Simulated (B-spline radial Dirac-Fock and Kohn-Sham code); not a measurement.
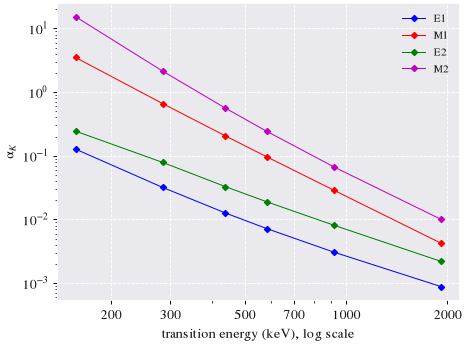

K-shell internal conversion coefficients against transition energy, at the marked points and joined by straight lines (also across edges). System: radium (Z = 88). Level of theory: a Dirac–Hartree–Slater potential of the neutral atom, no hole, surface-current nucleus; calculated with a B-spline radial code.

How do the multipoles rank at 1910 keV?

Answer. M2 (0.0101), M1 (0.00426), E2 (0.00220), E1 (8.85 × 10⁻⁴).
